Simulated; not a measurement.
# A thicker film of CsCaF3 (001), CsF faces from two thinner ones

In a field along its normal an insulating film takes a dipole p. Written as a length, p/(ε₀AE), it should grow by 1 − 1/ε for each ångström added.

**Method.** Plane waves with PAW datasets (the program's set soft_2), PBE; perovskite films relaxed at a bulk in-plane lattice constant near the measured one, then held in weak fields of both signs with a dipole correction (A is the cell's area, E the outer field).

| run | distance between the outer atoms (Å) | p/(ε₀AE) (Å) |
| --- | --- | --- |
| 2 units | 9.172 | 7.042 |
| 3 units | 13.788 | 9.679 |
| 5 units | 23.022 | ? |

**Question.** What value belongs in the row marked “?”, and how far can the other rows tell?

Two rows fix a line: slope = (9.679 − 7.042) / (13.788 − 9.172) = 0.5713, intercept 1.8020. That slope means ε = 1/(1 − 0.5713) = 2.33. At 23.022 it gives 0.5713 × 23.022 + 1.8020 = 14.954 Å, beyond the rows fitted. Rounding of the rows alone allows about ±0.004 Å there; two rows can't show whether the line holds.

The run itself gives 14.954 Å: a miss of 0.000 Å, or 0.0 % of the value. The length is met to within 1 %, though ε is more sensitive than the length: the two thickest films give ε = 2.33.

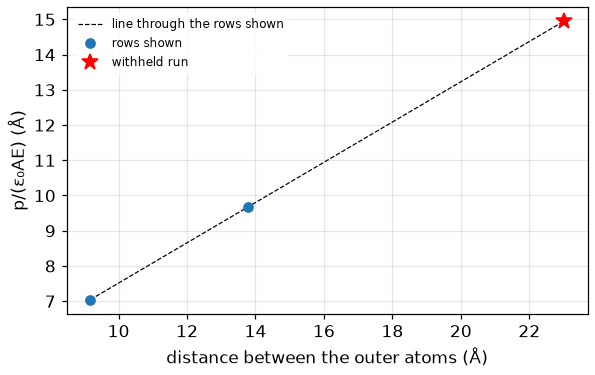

The fit and the withheld run.

**Limits.** This is the electronic response alone. A unit is one step of the cut along the normal (a plane, a pair of planes or a cell), and the layers relax along it, away from their bulk spacing where the functional's lattice constant differs from the one held.

Wall times in the study that this comes from, which may hold more runs than are used here, all on 4 threads of Arm Neoverse V1, shared host:

| run | level | formula | atoms | k-mesh | cutoff | runs | wall time |
| --- | --- | --- | --- | --- | --- | --- | --- |
| relaxation of atoms | PBE | Cs3Ca2F7 | 12 | 6×6×1 | 420 eV | 3 | 36 to 70 s each |
| SCF | PBE | Cs3Ca2F7 | 12 | 6×6×1 | 420 eV | 2 | 14 s each |
| relaxation of atoms | PBE | Cs4Ca3F10 | 17 | 6×6×1 | 420 eV | 1 | 1.7 min |
| SCF | PBE | Cs4Ca3F10 | 17 | 6×6×1 | 420 eV | 2 | 27 s each |
| relaxation of atoms and DOS | PBE | Cs6Ca5F16 | 27 | 6×6×1 | 420 eV | 1 | 4.3 min |
| SCF | PBE | Cs6Ca5F16 | 27 | 6×6×1 | 420 eV | 2 | 69 s each |
| relaxation of atoms | PBE | Cs6Ca5F16 | 27 | 6×6×1 | 420 eV | 2 | 3.3 to 3.4 min each |
| SCF and bands | PBE | CsCaF3 | 5 | 6×6×6 | 420 eV | 1 | 2.1 s |
| align-bands (post-processing) | PBE | Cs6Ca5F16 | 27 | – | – | 2 | 0.07 to 0.08 s each |
| SCF | HSE06 | CsCaF3 | 5 | 4×4×4 | 420 eV | 1 | 9.5 s |
